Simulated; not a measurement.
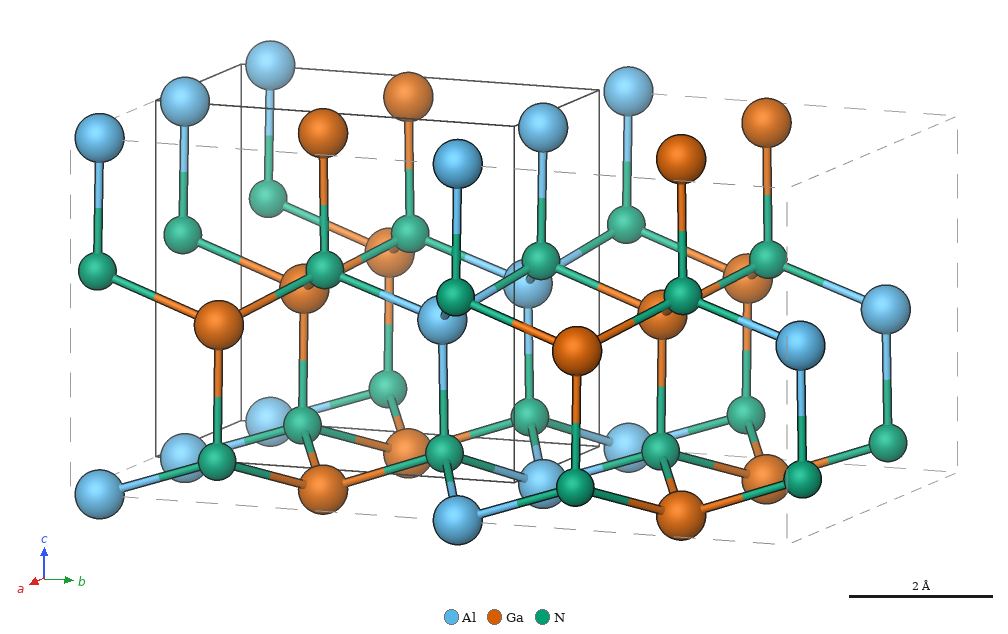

A ball-and-stick rendering, viewed slightly off an axis. A 2×2×1 array of cells is drawn; the conventional unit cell has the solid edges.

AlGaN2, space group Pmn2_1 (No. 31), a = 3.14 Å, b = 5.45 Å, c = 5.09 Å, α = 90.00°, β = 90.00°, γ = 90.00°.

The calculation used an electronic-structure code, difference of finished runs, DFT, PBE0, plane waves, PAW, with a 420 eV plane-wave basis.

Q: Is it conducting or gapped at this level?

A: An insulator at this level, with a gap of 4.97 eV.

Provenance: a structure type filled with these elements by a generator (whether the compound takes this form wasn't checked). Earlier steps of the study may have refined or changed the cell and positions. It went into a calculation with the program.
